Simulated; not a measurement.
# Al$_{2}$F$_{4}$H$_{2}$O$_{2}$: what the fields show

Input

```
crystal:
  periodic: [false, false, false]
  atoms:
    - {symbol: F, position_ang: [2.209791, -1.410840, -0.181599]}
    - {symbol: Al, position_ang: [0.731995, -1.075956, 0.450631]}
    - {symbol: F, position_ang: [0.147282, -2.054003, 1.632708]}
    - {symbol: O, position_ang: [0.452333, 0.675568, 0.878340]}
    - {symbol: Al, position_ang: [-0.731894, 1.076012, -0.450657]}
    - {symbol: F, position_ang: [-2.209718, 1.410864, 0.181547]}
    - {symbol: F, position_ang: [-0.147209, 2.054029, -1.632760]}
    - {symbol: O, position_ang: [-0.452289, -0.675530, -0.878317]}
    - {symbol: H, position_ang: [0.445472, 1.041494, 1.763190]}
    - {symbol: H, position_ang: [-0.445762, -1.041650, -1.763082]}
basis:
  gaussian: {orbitals: def2-TZVPP}
hamiltonian: {xc: pbe0, dispersion: d4}
output: {orbitals: {seedname: orbitals}}
```

Command:

```sh
dft run in.yaml --threads 4 --pin off --events-out ev --progress --plain --max-ram 11315MiB
```

Geometry: PBE0-D4/def2-TZVP.

Method: RKS PBE0-D4/def2-TZVPP.

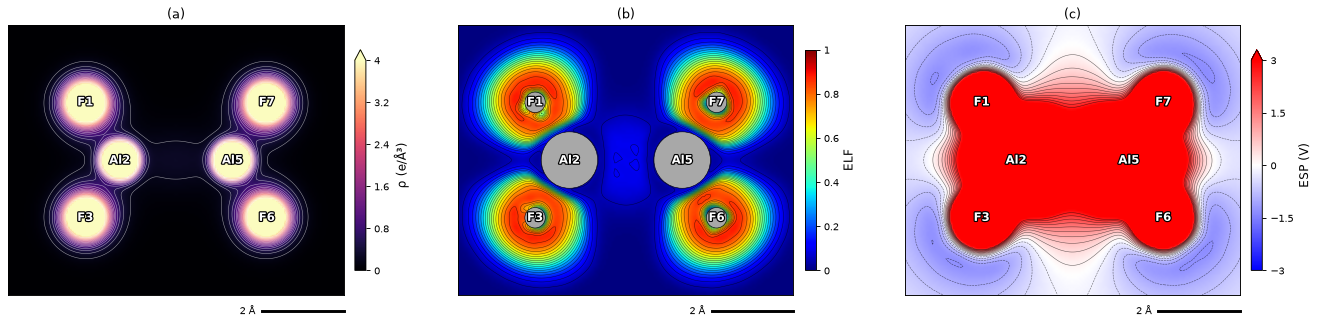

Figure 1. (a) total electron density; (b) electron localisation function; (c) molecular electrostatic potential on the plane of atoms F6, Al5 and F7. Grey discs cover the atomic cores in the ELF map.

Read the bonding off the picture.

Answer. Atoms in the plane: F and Al.
Al–F (1.64 Å): the density is about 0.95 e/Å³ at the midpoint; the ELF peaks at about 0.85 in the valence shell of F, 0.6 Å from its nucleus, and is about 0.35 at the midpoint.
The ELF also peaks beside F3, F6, F1 and F7, away from the bonds: lone-pair regions.
In this plane, outside the dense part of the molecule, the potential is most negative (−1.3 V) near F1, F3, F6 and F7.

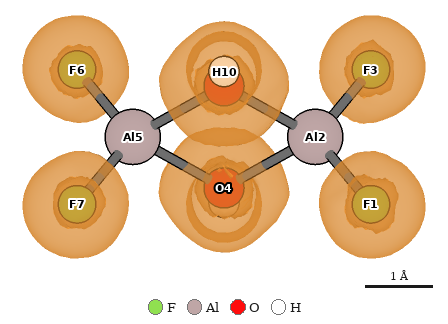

Figure 2. Isosurface of the ELF at 0.75 (orange), seen from one side. Only the valence region is drawn (cores and ρ < 0.01 e/Å³ removed).

Where are the electrons localised?

Answer. At this value the surface marks out four regions wrapped around F (the valence shell of each) and two joined regions spread over several atoms (H, O), in which their bonds and any lone pairs are merged. Profiles from the grid: Al–O (1.82 Å): the ELF peaks at about 0.90 in the valence shell of O, 0.7 Å from its nucleus, and is about 0.45 at the midpoint.

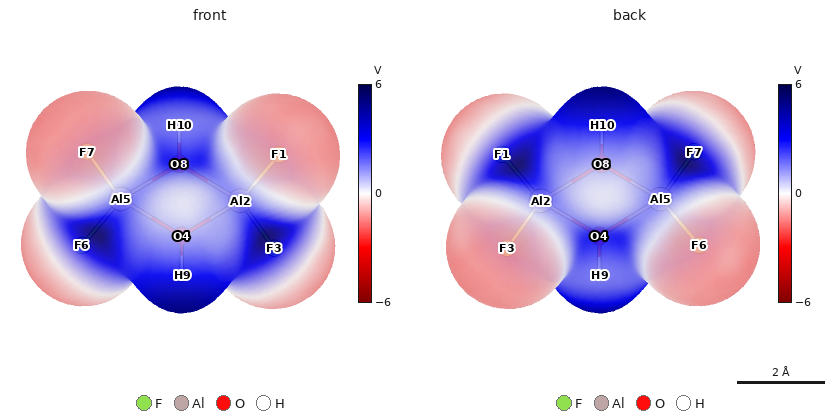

Figure 3. The electrostatic potential painted on the density surface at 0.004 e/bohr³, seen from the front and from behind; red is negative and blue positive.

Which sites attract a positive test charge, and which a negative one?

Answer. A positive charge is drawn to the negative regions and a negative charge to the positive ones. The most negative region (about −1.3 V) lies over F1, F3, F6 and F7, the most positive (about +5.2 V) over Al2 and Al5.

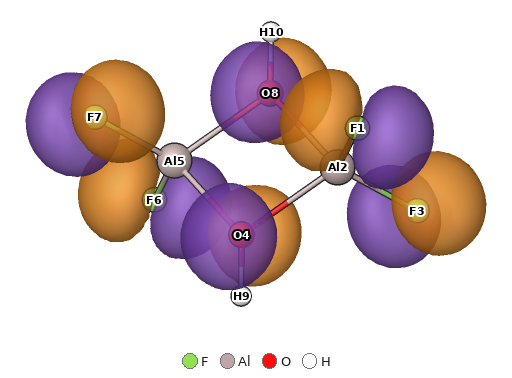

Figure 4. The HOMO at ±0.08 Å⁻³ᐟ² (orange and purple are the two phases), seen at a tilt.

Where does this orbital lie, and at what energy?

Answer. It lies mainly on F1 (about 20 %), F3 (about 20 %), F6 (about 20 %), F7 (about 20 %), O4 (about 10 %) and O8 (about 10 %); it is ungerade (odd under inversion); largely a combination of lone pairs on F1, F3, F6, F7, O4 and O8. Its energy is −11.02 eV.

Cost: the PBE0-D4/def2-TZVPP single point behind this (10 atoms in its input) took 6.5 s on 4 threads of Arm Neoverse V2. The host was shared, and the program was a development build.
